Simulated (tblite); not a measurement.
**C₇H₁₀N₂Si: geometry relaxation (part 1 of 3)**

The run: geometry relaxation of C₇H₁₀N₂Si. Method and program: GFN2-xTB geometry optimisation, gas phase (tblite 0.8.0).

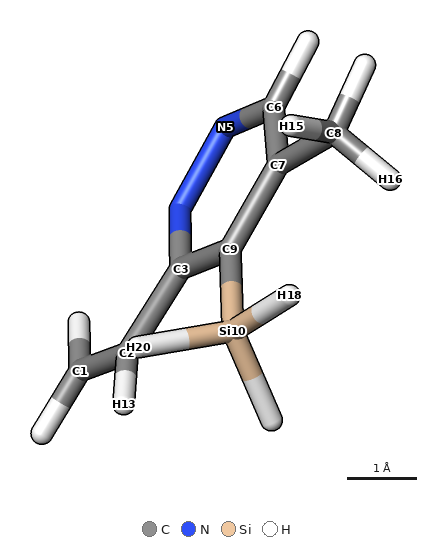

Figure 1. The input geometry (stick view, seen at a tilt; atoms are numbered from 1 in the order of the input). Bond lengths as drawn: C–C 1.36 to 1.50 Å, C–H 1.07 to 1.10 Å, C–N 1.34 to 1.35 Å, C–Si 1.88 Å, H–Si 1.48 to 1.49 Å and N–N 1.37 Å.

Input file
```
{"job": {"kind": "relax", "xc": "GFN2-xTB", "basis": "xTB"}, "charge": 0, "multiplicity": 1}
C      3.536200    -0.143900     0.454500
C      2.323700     0.397700     0.165600
C      1.055300    -0.353300     0.216200
N      1.182400    -1.648000     0.555600
N      0.109700    -2.488100     0.656700
C     -1.113200    -1.999900     0.376200
C     -1.336800    -0.674700     0.008700
C     -2.754000    -0.263000    -0.258300
C     -0.216200     0.193700    -0.077500
Si    -0.434100     2.001500    -0.562300
H      3.643300    -1.185800     0.735400
H      4.424700     0.458800     0.410000
H      2.307000     1.442900    -0.085400
H     -1.906500    -2.724600     0.466200
H     -3.078800     0.527100     0.432700
H     -2.872200     0.076700    -1.283900
H     -3.452300    -1.103000    -0.126900
H     -1.854500     2.336200    -0.823600
H      0.351100     2.283400    -1.791800
H      0.079900     2.877100     0.528900
```

The first line tells a small driver script what to run in tblite; the rest is the geometry in Å.

Launched with:
```bash
OMP_NUM_THREADS=1 python <driver script> task.json out
```

Log
```
step      E/eV     max force
  0    -750.63552    2.882
  1    -750.81740    1.310
  2    -750.84550    0.653
  3    -750.86326    0.473
  4    -750.88674    0.351
  5    -750.89870    0.276
  6    -750.90849    0.280
  7    -750.91468    0.227
  8    -750.92005    0.187
  9    -750.92320    0.140
 10    -750.92515    0.145
 11    -750.92679    0.132
 12    -750.92850    0.153
 13    -750.93011    0.148
 14    -750.93131    0.081
 15    -750.93205    0.059
 16    -750.93257    0.059
 17    -750.93301    0.057
 18    -750.93336    0.042
 19    -750.93364    0.041
 20    -750.93391    0.035
 21    -750.93419    0.052
 22    -750.93444    0.042
 23    -750.93462    0.031
 24    -750.93473    0.023
 25    -750.93480    0.021
 26    -750.93487    0.018
 27    -750.93492    0.021
 28    -750.93496    0.018
 29    -750.93501    0.018
 30    -750.93506    0.020
 31    -750.93511    0.024
 32    -750.93516    0.022
 33    -750.93520    0.016
 34    -750.93523    0.013
 35    -750.93526    0.011
 36    -750.93528    0.010
 37    -750.93529    0.007
```

Trajectory as extended XYZ (Å, eV, eV/Å), 38 frames, from step=0 to step=37
```
20
Properties=species:S:1:pos:R:3:forces:R:3 step=0 energy=-750.63552
C     3.5362   -0.1439    0.4545   -1.5630   0.2550  -0.2600
C     2.3237    0.3977    0.1656    1.1010  -0.9940   0.5010
C     1.0553   -0.3533    0.2162    0.0300  -1.1660   0.1730
N     1.1824   -1.6480    0.5556   -2.0660  -1.0340   0.1450
N     0.1097   -2.4881    0.6567    0.9220   2.6410  -0.6940
C    -1.1132   -1.9999    0.3762    1.8990  -0.5210   0.4070
C    -1.3368   -0.6747    0.0087    0.5520   0.4200   0.0150
C    -2.7540   -0.2630   -0.2583   -0.2940  -0.0400   0.1880
C    -0.2162    0.1937   -0.0775   -0.8140  -0.4020   0.0390
Si   -0.4341    2.0015   -0.5623    0.1170   0.7010  -0.1230
H     3.6433   -1.1858    0.7354   -0.1160   0.2880  -0.1050
H     4.4247    0.4588    0.4100    0.0310   0.0010  -0.0020
H     2.3070    1.4429   -0.0854   -0.3560   0.1560  -0.1260
H    -1.9065   -2.7246    0.4662   -0.0710   0.0080   0.0000
H    -3.0788    0.5271    0.4327    0.1920  -0.1240  -0.2790
H    -2.8722    0.0767   -1.2839    0.0530   0.1860  -0.0030
H    -3.4523   -1.1030   -0.1269    0.3750   0.1280   0.0390
H    -1.8545    2.3362   -0.8236    0.3850  -0.0700   0.0780
H     0.3511    2.2834   -1.7918   -0.1950  -0.1370   0.2610
H     0.0799    2.8771    0.5289   -0.1810  -0.2970  -0.2520
20
Properties=species:S:1:pos:R:3:forces:R:3 step=1 energy=-750.81740
C     3.5138   -0.1403    0.4508    0.9680  -0.4530   0.2360
C     2.3395    0.3834    0.1728   -1.2770   0.2640  -0.1290
C     1.0557   -0.3700    0.2186   -0.2720  -0.3570  -0.0240
N     1.1529   -1.6628    0.5577    0.0950   0.2890   0.0110
N     0.1229   -2.4504    0.6468    0.2650   0.1420  -0.0770
C    -1.0860   -2.0073    0.3820   -0.0950   0.4340  -0.1030
C    -1.3289   -0.6687    0.0089   -0.1390  -0.3750   0.1420
C    -2.7582   -0.2636   -0.2556    0.1450  -0.0290  -0.0180
C    -0.2278    0.1879   -0.0769    0.2540   0.1000   0.0250
Si   -0.4324    2.0115   -0.5641    0.0980   0.2880  -0.0420
H     3.6417   -1.1817    0.7339   -0.1620   0.2880  -0.1110
H     4.4252    0.4588    0.4099   -0.3720  -0.2250   0.0080
H     2.3020    1.4451   -0.0872   -0.3290  -0.3610   0.0070
H    -1.9075   -2.7245    0.4662    0.3830   0.2170   0.0010
H    -3.0761    0.5254    0.4287    0.1170   0.0020  -0.1370
H    -2.8714    0.0793   -1.2839    0.0500   0.1340   0.0750
H    -3.4469   -1.1011   -0.1264    0.2350  -0.0370   0.0700
H    -1.8490    2.3352   -0.8224    0.2800  -0.0240   0.0530
H     0.3483    2.2814   -1.7881   -0.1210  -0.1020   0.1490
H     0.0773    2.8728    0.5253   -0.1210  -0.1930  -0.1380
20
Properties=species:S:1:pos:R:3:forces:R:3 step=2 energy=-750.84550
C     3.5232   -0.1456    0.4534   -0.5860   0.2570  -0.1320
C     2.3252    0.3849    0.1721    0.0970  -0.4160   0.1840
C     1.0523   -0.3769    0.2187   -0.2420   0.1740  -0.1170
N     1.1500   -1.6611    0.5581    0.4300   0.1420   0.0610
N     0.1281   -2.4433    0.6444   -0.0220  -0.2110   0.0000
C    -1.0835   -2.0028    0.3815   -0.1290   0.2310  -0.0640
C    -1.3296   -0.6727    0.0108   -0.0620  -0.0020   0.0450
C    -2.7569   -0.2640   -0.2554    0.1590  -0.0290  -0.0410
C    -0.2261    0.1884   -0.0765    0.0720   0.0490   0.0060
Si   -0.4310    2.0166   -0.5649    0.0790   0.0770  -0.0080
H     3.6394   -1.1774    0.7322   -0.0940  -0.0400  -0.0180
H     4.4204    0.4560    0.4100   -0.1310  -0.0740   0.0010
H     2.2970    1.4407   -0.0873   -0.3550  -0.2240  -0.0210
H    -1.9027   -2.7217    0.4662    0.3720   0.1900   0.0050
H    -3.0742    0.5251    0.4264    0.1050   0.0290  -0.0920
H    -2.8706    0.0814   -1.2830    0.0610   0.1130   0.0700
H    -3.4432   -1.1014   -0.1254    0.1840  -0.0650   0.0650
H    -1.8447    2.3348   -0.8216    0.2100  -0.0040   0.0400
H     0.3464    2.2798   -1.7857   -0.0690  -0.0760   0.0720
H     0.0754    2.8698    0.5230   -0.0790  -0.1190  -0.0580
20
Properties=species:S:1:pos:R:3:forces:R:3 step=3 energy=-750.86326
C     3.5187   -0.1441    0.4525   -0.4600   0.0860  -0.0700
C     2.3210    0.3796    0.1744    0.0140  -0.1700   0.0870
C     1.0476   -0.3771    0.2171   -0.0520   0.1650  -0.0560
N     1.1550   -1.6584    0.5591    0.1070  -0.0920   0.0610
N     0.1298   -2.4436    0.6435    0.0350  -0.0190  -0.0260
C    -1.0844   -1.9977    0.3804    0.1780   0.0180   0.0220
C    -1.3308   -0.6743    0.0122    0.0570   0.2630  -0.0270
C    -2.7542   -0.2646   -0.2559    0.0870  -0.0060  -0.0200
C    -0.2244    0.1893   -0.0763   -0.1290   0.0440  -0.0250
Si   -0.4293    2.0196   -0.5653    0.0690  -0.0560   0.0110
H     3.6371   -1.1763    0.7313   -0.0940  -0.0360  -0.0180
H     4.4167    0.4538    0.4101   -0.1130  -0.0260  -0.0080
H     2.2901    1.4359   -0.0877   -0.3440  -0.2290  -0.0120
H    -1.8956   -2.7179    0.4663    0.2400   0.0980   0.0110
H    -3.0720    0.5255    0.4242    0.1010   0.0320  -0.0700
H    -2.8695    0.0838   -1.2816    0.0670   0.0970   0.0420
H    -3.4391   -1.1024   -0.1241    0.1610  -0.0630   0.0530
H    -1.8400    2.3346   -0.8207    0.1430   0.0110   0.0270
H     0.3447    2.2781   -1.7837   -0.0250  -0.0570   0.0070
H     0.0735    2.8669    0.5213   -0.0430  -0.0600   0.0090
20
Properties=species:S:1:pos:R:3:forces:R:3 step=4 energy=-750.88674
C     3.5060   -0.1432    0.4510   -0.1550  -0.1020   0.0190
C     2.3092    0.3705    0.1788   -0.0790   0.1360  -0.0560
C     1.0396   -0.3761    0.2138    0.1210  -0.0600   0.0960
N     1.1615   -1.6577    0.5621   -0.1080  -0.0280  -0.0310
N     0.1353   -2.4407    0.6406    0.0350  -0.0330   0.0180
C    -1.0786   -1.9899    0.3797    0.3480  -0.0210   0.0400
C    -1.3306   -0.6701    0.0137    0.1430   0.2520  -0.0570
C    -2.7482   -0.2656   -0.2570   -0.0260   0.0550   0.0040
C    -0.2258    0.1918   -0.0766   -0.1530   0.1230  -0.0630
Si   -0.4248    2.0236   -0.5658    0.0370  -0.2430   0.0330
H     3.6309   -1.1740    0.7290   -0.1010  -0.0890  -0.0010
H     4.4072    0.4493    0.4100   -0.1290   0.0320  -0.0210
H     2.2705    1.4219   -0.0885   -0.3030  -0.0820  -0.0260
H    -1.8790   -2.7099    0.4667    0.0210  -0.0640   0.0220
H    -3.0658    0.5266    0.4188    0.0690   0.0510  -0.0050
H    -2.8660    0.0902   -1.2785    0.0670   0.0550  -0.0190
H    -3.4284   -1.1054   -0.1207    0.1150  -0.0600   0.0270
H    -1.8289    2.3344   -0.8186   -0.0020   0.0420  -0.0010
H     0.3412    2.2740   -1.7803    0.0670  -0.0190  -0.1220
H     0.0694    2.8607    0.5187    0.0320   0.0560   0.1430
20
Properties=species:S:1:pos:R:3:forces:R:3 step=5 energy=-750.89870
C     3.4960   -0.1441    0.4505    0.0260  -0.1370   0.0490
C     2.3002    0.3667    0.1806   -0.0810   0.1750  -0.0910
C     1.0360   -0.3775    0.2136    0.0830  -0.0500   0.1140
N     1.1648   -1.6560    0.5632   -0.1330  -0.0660  -0.0440
N     0.1392   -2.4405    0.6393    0.0710  -0.0260   0.0380
C    -1.0701   -1.9840    0.3794    0.2110  -0.1030   0.0410
C    -1.3285   -0.6650    0.0140    0.1290   0.1750  -0.0630
C    -2.7449   -0.2652   -0.2576   -0.0360   0.0570   0.0110
C    -0.2280    0.1958   -0.0778   -0.0200   0.0460  -0.0300
Si   -0.4213    2.0223   -0.5656    0.0290  -0.1920   0.0240
H     3.6252   -1.1741    0.7276   -0.1140  -0.1100   0.0070
H     4.3987    0.4469    0.4095   -0.1450   0.0450  -0.0260
H     2.2529    1.4122   -0.0895   -0.2590   0.0820  -0.0510
H    -1.8681   -2.7058    0.4674   -0.0270  -0.0730   0.0160
H    -3.0608    0.5283    0.4153    0.0360   0.0680   0.0440
H    -2.8626    0.0951   -1.2769    0.0580   0.0220  -0.0490
H    -3.4196   -1.1083   -0.1181    0.0820  -0.0440   0.0080
H    -1.8219    2.3351   -0.8173   -0.0670   0.0540  -0.0140
H     0.3402    2.2710   -1.7803    0.0990  -0.0070  -0.1590
H     0.0674    2.8577    0.5196    0.0580   0.0840   0.1740
20
Properties=species:S:1:pos:R:3:forces:R:3 step=6 energy=-750.90849
C     3.4869   -0.1465    0.4505    0.0610  -0.0990   0.0400
C     2.2916    0.3651    0.1811   -0.0150   0.1280  -0.0760
C     1.0331   -0.3788    0.2152    0.0550  -0.0460   0.0970
N     1.1669   -1.6552    0.5634   -0.0540  -0.0550  -0.0360
N     0.1440   -2.4416    0.6391    0.0400  -0.0310   0.0390
C    -1.0609   -1.9804    0.3797    0.0260  -0.0530   0.0090
C    -1.3247   -0.6582    0.0134    0.0630  -0.0750  -0.0190
C    -2.7421   -0.2640   -0.2580    0.0020   0.0570   0.0110
C    -0.2288    0.1996   -0.0791    0.1060  -0.0330   0.0120
Si   -0.4176    2.0184   -0.5651    0.0350  -0.0090  -0.0020
H     3.6178   -1.1766    0.7265   -0.1260  -0.1020   0.0100
H     4.3881    0.4454    0.4087   -0.1170   0.0540  -0.0250
H     2.2321    1.4059   -0.0916   -0.1900   0.1950  -0.0640
H    -1.8581   -2.7030    0.4682   -0.0560  -0.0650   0.0090
H    -3.0557    0.5312    0.4131    0.0070   0.0620   0.0690
H    -2.8585    0.0999   -1.2764    0.0400  -0.0110  -0.0520
H    -3.4101   -1.1117   -0.1156    0.0550  -0.0120  -0.0090
H    -1.8169    2.3367   -0.8163   -0.0770   0.0500  -0.0170
H     0.3411    2.2681   -1.7831    0.0910  -0.0100  -0.1310
H     0.0666    2.8564    0.5234    0.0530   0.0570   0.1360
20
Properties=species:S:1:pos:R:3:forces:R:3 step=7 energy=-750.91468
C     3.4812   -0.1492    0.4510    0.0390  -0.0220   0.0120
C     2.2872    0.3661    0.1802    0.0150   0.0750  -0.0450
C     1.0326   -0.3801    0.2179    0.0300  -0.0110   0.0450
N     1.1678   -1.6558    0.5629    0.0390  -0.0580  -0.0050
N     0.1471   -2.4434    0.6398    0.0110  -0.0230   0.0240
C    -1.0550   -1.9790    0.3799   -0.1170  -0.0720   0.0010
C    -1.3213   -0.6559    0.0127    0.0090  -0.1460   0.0000
C    -2.7402   -0.2621   -0.2581    0.0500   0.0300   0.0120
C    -0.2274    0.2013   -0.0796    0.1300  -0.0940   0.0430
Si   -0.4146    2.0160   -0.5648    0.0360   0.1340  -0.0230
H     3.6109   -1.1803    0.7261   -0.1310  -0.0680   0.0050
H     4.3798    0.4457    0.4077   -0.0790   0.0390  -0.0190
H     2.2160    1.4058   -0.0941   -0.1200   0.1850  -0.0520
H    -1.8531   -2.7025    0.4689   -0.0410  -0.0320   0.0030
H    -3.0525    0.5341    0.4131    0.0020   0.0360   0.0610
H    -2.8553    0.1026   -1.2770    0.0290  -0.0290  -0.0310
H    -3.4033   -1.1140   -0.1143    0.0410   0.0250  -0.0190
H    -1.8152    2.3386   -0.8161   -0.0370   0.0380  -0.0110
H     0.3434    2.2661   -1.7872    0.0610  -0.0180  -0.0720
H     0.0671    2.8567    0.5283    0.0340   0.0130   0.0720
20
Properties=species:S:1:pos:R:3:forces:R:3 step=8 energy=-750.92005
C     3.4765   -0.1518    0.4515   -0.0270   0.0570  -0.0230
C     2.2843    0.3689    0.1784    0.0280   0.0230  -0.0050
C     1.0334   -0.3812    0.2212    0.0230  -0.0110  -0.0110
N     1.1691   -1.6578    0.5624    0.0920  -0.0370   0.0230
N     0.1498   -2.4457    0.6410   -0.0300  -0.0100   0.0010
C    -1.0520   -1.9800    0.3803   -0.1390  -0.0390  -0.0050
C    -1.3180   -0.6559    0.0118   -0.0220  -0.1690   0.0220
C    -2.7377   -0.2598   -0.2579    0.0780   0.0080   0.0090
C    -0.2241    0.2009   -0.0793    0.0790  -0.0780   0.0460
Si   -0.4114    2.0162   -0.5650    0.0320   0.1820  -0.0290
H     3.6023   -1.1850    0.7259   -0.1310   0.0010  -0.0080
H     4.3712    0.4470    0.4064   -0.0180   0.0180  -0.0090
H     2.1998    1.4095   -0.0973   -0.0390   0.1040  -0.0240
H    -1.8502   -2.7032    0.4696   -0.0500  -0.0320   0.0030
H    -3.0497    0.5373    0.4145    0.0140  -0.0070   0.0290
H    -2.8519    0.1041   -1.2782    0.0240  -0.0390   0.0060
H    -3.3968   -1.1154   -0.1137    0.0260   0.0590  -0.0230
H    -1.8148    2.3411   -0.8162    0.0220   0.0230  -0.0030
H     0.3468    2.2642   -1.7925    0.0240  -0.0240  -0.0050
H     0.0684    2.8574    0.5342    0.0140  -0.0280   0.0060
20
Properties=species:S:1:pos:R:3:forces:R:3 step=9 energy=-750.92320
C     3.4736   -0.1527    0.4515   -0.0480   0.0910  -0.0380
C     2.2832    0.3720    0.1768    0.0010   0.0040   0.0130
C     1.0350   -0.3823    0.2233    0.0070  -0.0090  -0.0440
N     1.1708   -1.6600    0.5624    0.0700  -0.0230   0.0330
N     0.1507   -2.4470    0.6417   -0.0270  -0.0070  -0.0090
C    -1.0519   -1.9819    0.3807   -0.0980  -0.0440   0.0010
C    -1.3160   -0.6586    0.0115   -0.0130  -0.0740   0.0200
C    -2.7350   -0.2582   -0.2576    0.0730  -0.0100   0.0070
C    -0.2213    0.1993   -0.0783    0.0100  -0.0400   0.0310
Si   -0.4091    2.0190   -0.5656    0.0250   0.1130  -0.0150
H     3.5947   -1.1879    0.7257   -0.1250   0.0600  -0.0210
H     4.3660    0.4483    0.4054    0.0240  -0.0010  -0.0010
H     2.1898    1.4139   -0.0996    0.0120   0.0210   0.0010
H    -1.8503   -2.7048    0.4701   -0.0480  -0.0340   0.0050
H    -3.0479    0.5390    0.4160    0.0320  -0.0340   0.0020
H    -2.8495    0.1040   -1.2790    0.0270  -0.0340   0.0270
H    -3.3927   -1.1150   -0.1138    0.0100   0.0670  -0.0200
H    -1.8146    2.3431   -0.8164    0.0570   0.0180   0.0010
H     0.3495    2.2627   -1.7961    0.0050  -0.0230   0.0310
H     0.0697    2.8577    0.5382    0.0070  -0.0400  -0.0240
20
Properties=species:S:1:pos:R:3:forces:R:3 step=10 energy=-750.92515
C     3.4717   -0.1518    0.4510   -0.0460   0.0860  -0.0360
C     2.2823    0.3743    0.1759   -0.0260   0.0060   0.0120
C     1.0364   -0.3833    0.2238   -0.0070  -0.0150  -0.0460
N     1.1724   -1.6620    0.5629    0.0100  -0.0040   0.0210
N     0.1509   -2.4478    0.6420   -0.0220  -0.0140  -0.0070
C    -1.0534   -1.9842    0.3810   -0.0150  -0.0290   0.0050
C    -1.3149   -0.6612    0.0116    0.0030  -0.0070   0.0190
C    -2.7323   -0.2574   -0.2572    0.0440  -0.0130   0.0040
C    -0.2196    0.1977   -0.0773   -0.0300   0.0050   0.0080
Si   -0.4072    2.0224   -0.5662    0.0190   0.0060   0.0040
H     3.5878   -1.1884    0.7251   -0.1110   0.0900  -0.0270
H     4.3636    0.4491    0.4048    0.0460  -0.0090   0.0030
H     2.1844    1.4171   -0.1009    0.0340  -0.0240   0.0140
H    -1.8516   -2.7066    0.4705   -0.0470  -0.0400   0.0060
H    -3.0462    0.5394    0.4170    0.0450  -0.0390  -0.0100
H    -2.8475    0.1033   -1.2790    0.0330  -0.0210   0.0270
H    -3.3903   -1.1134   -0.1143   -0.0080   0.0510  -0.0130
H    -1.8136    2.3447   -0.8165    0.0650   0.0190   0.0010
H     0.3513    2.2615   -1.7978    0.0020  -0.0170   0.0380
H     0.0707    2.8572    0.5403    0.0100  -0.0320  -0.0240
20
Properties=species:S:1:pos:R:3:forces:R:3 step=11 energy=-750.92679
C     3.4695   -0.1495    0.4499   -0.0220   0.0630  -0.0240
C     2.2808    0.3764    0.1754   -0.0460   0.0170   0.0000
C     1.0372   -0.3846    0.2233   -0.0210  -0.0120  -0.0300
N     1.1737   -1.6636    0.5637   -0.0510   0.0080   0.0020
N     0.1506   -2.4485    0.6422   -0.0020  -0.0240   0.0030
C    -1.0547   -1.9864    0.3814    0.0350  -0.0260   0.0070
C    -1.3139   -0.6636    0.0121    0.0200   0.0450   0.0130
C    -2.7293   -0.2570   -0.2568    0.0090  -0.0150   0.0020
C    -0.2187    0.1966   -0.0763   -0.0500   0.0250  -0.0110
Si   -0.4054    2.0251   -0.5665    0.0130  -0.0890   0.0200
H     3.5801   -1.1868    0.7241   -0.0900   0.0930  -0.0280
H     4.3625    0.4496    0.4044    0.0500  -0.0110   0.0050
H     2.1808    1.4192   -0.1017    0.0350  -0.0340   0.0160
H    -1.8536   -2.7089    0.4709   -0.0270  -0.0300   0.0050
H    -3.0440    0.5389    0.4176    0.0510  -0.0260  -0.0080
H    -2.8452    0.1023   -1.2784    0.0400  -0.0050   0.0140
H    -3.3885   -1.1112   -0.1150   -0.0260   0.0220  -0.0050
H    -1.8115    2.3463   -0.8166    0.0550   0.0230  -0.0010
H     0.3528    2.2601   -1.7983    0.0080  -0.0110   0.0310
H     0.0717    2.8563    0.5414    0.0190  -0.0160  -0.0120
```

Timing: the GFN2-xTB geometry optimisation behind this (20 atoms in its input) took 0.26 s of wall time on one thread of Arm Neoverse V2, with a peak memory of 0.18 GiB. The host was shared, so the time is rough.
